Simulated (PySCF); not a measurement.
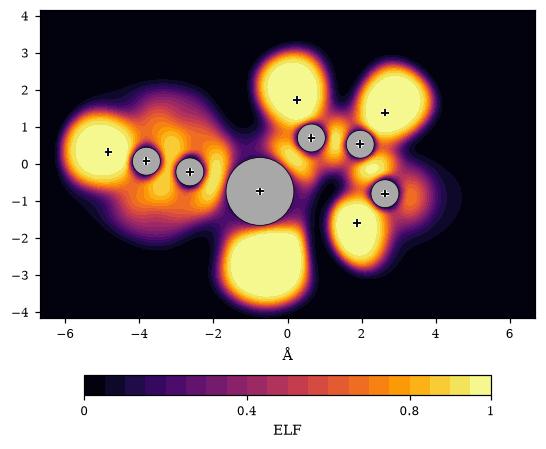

The electron localisation function on a plane through atoms (crosses mark nuclei in the plane; grey discs cover the cores).

Method: CAM-B3LYP/def2-SVPD, SCF density, gas phase (PySCF 2.14.0).

Candidates:
A. C5H7Ga (SMILES C#[C][GaH]/[CH]=C\C)
B. C7H8CuN (SMILES C=[CH][Cu]<-[n]1ccccc1)
C. C4H12F4S2Zr (SMILES C[S](C)->[Zr]([F])([F])([F])([F])<-[S](C)C)

> Which system is this?

Candidate A: C5H7Ga on the plane of atoms C5, C6 and H13, which holds C, Ga and H. C–C (1.21 Å): the ELF peaks at about 0.85 between the atoms: a multiple bond. C–Ga (1.97 Å): the ELF peaks at about 0.95 in the valence shell of C, 0.7 Å from its nucleus, and is about 0.55 at the midpoint.

Timing: 3 timed runs behind this (TDDFT CAM-B3LYP/def2-SVPD) took 63 s to 2 min of wall time each, on 1 to 2 threads of Intel Xeon 6975P-C or Intel Xeon Platinum 8259CL. Shared hosts.
